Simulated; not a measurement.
# States layer by layer in Ba/Mo(100)

The density of states of Ba/Mo(100), projected onto the atoms of each layer (PBE, 6 × 6 k-points in the plane). Symbols along the top name the layers, the dashed line is the Fermi level. The brightest or darkest 1 % of values share one colour.

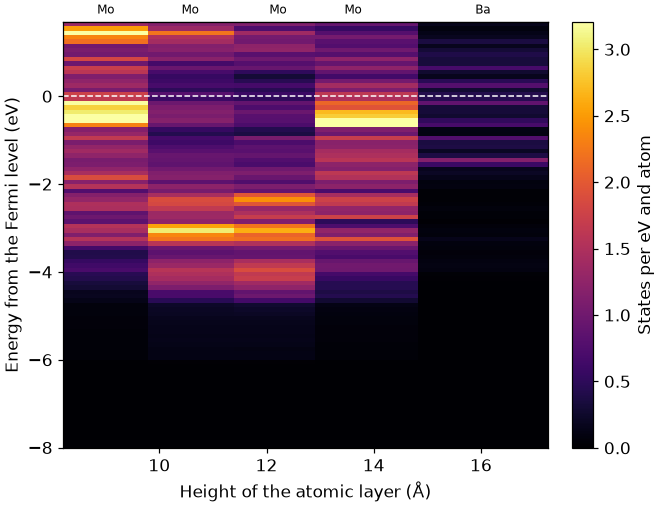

The filled Ba states in this window gather around −1.3 eV: 61 % of them lie within 0.75 eV of it. Within 1 eV of the Fermi level the Mo layer at 9.0 Å has the most states, 1.88 per eV and atom, and the Ba layer at 16.0 Å the fewest, 0.43. There is one Ba atom to 19.8 Å² of surface. Ba sits on the upper face alone, in hollows; whether it would rather sit elsewhere isn't told here. The lower face is bare. Only some of the empty bands were computed, so the map stops below the last of them and may lack states near its top.

Measured cost: 6.7 min on 4 threads of Arm Neoverse V1, shared host (relaxation of atoms and DOS, PBE, BaMo8, 18 atoms, k-mesh 6×6×1, cutoff 420 eV).
